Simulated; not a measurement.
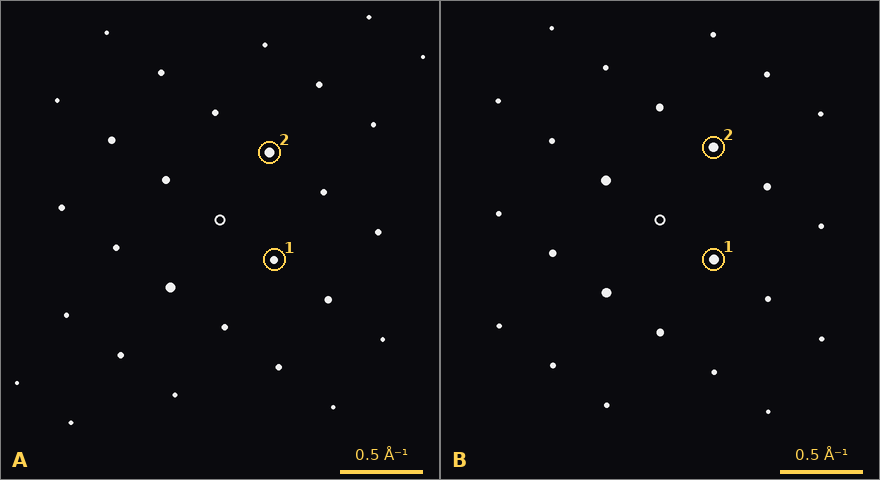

Kinematic electron diffraction patterns (200 kV, B = 0.5 Å², same scale) along [1-10] of the run's own cell, for the start and the end of one relaxation of NaH3 with the program, DFT PBE, scalar-relativistic, plane waves, PAW. k mesh 12×12×10. The start is a generated model structure, and the relaxation ends in the nearest stationary point of its symmetry, not necessarily the ground state. Spot 1 is -1 -1 0 and spot 2 is 0 0 -2 in both.

Start structure:

```
Na H
1.0
     4.84306    0.00000    0.00000
    -2.42153    4.19422    0.00000
     0.00000    0.00000    3.88731
Na H
2 6
Direct
  0.33333 0.66667 0.25000
  0.66667 0.33333 0.75000
  0.83300 0.66600 0.25000
  0.16700 0.83300 0.75000
  0.33400 0.16700 0.25000
  0.16700 0.33400 0.75000
  0.83300 0.16700 0.25000
  0.66600 0.83300 0.75000
```

**Which pattern belongs to the start structure, and which to the relaxed one?**

A is the start: its cell gives d(1) = 2.422 Å, d(2) = 1.944 Å and an angle of 90.0°. B is the relaxed structure, with d(1) = 2.436 Å (+0.6 %), d(2) = 1.803 Å (-7.2 %) and 90.0°.

**Name reflections whose intensity changes strongly on relaxation.**

2 2 0 goes from 31 to 11 % of the strongest spot; 2 2 -2 goes from 19 to 6.9 % of the strongest spot; 1 1 0 goes from 40 to 100 % of the strongest spot.

**What did the relaxation do to the structure and the energy?**

The volume changed by -6.1 % to 9.27 Å³ an atom; with the mean shift removed, the atoms moved by up to 0.74 Å relative to the cell; the space group stayed P6_3/mmc (No. 194); the free energy fell by 320 meV an atom. Relaxed cell: a = 4.872 Å, b = 4.872 Å, c = 3.607 Å, α = 90.00°, β = 90.00°, γ = 120.00°.

The PBE cell relaxation behind this (8 atoms in its input) needed 2 min (wall time) on one thread of Intel Xeon Platinum 8375C (Ice Lake), with a peak memory of 0.5 GiB. Launch command: `dft run input.yaml --threads 1 --pin off --max-ram 2560MiB --backend cpu --events-out ev --progress --plain --runs-dir out`. The host was shared, so the time is rough. The program was a development build.
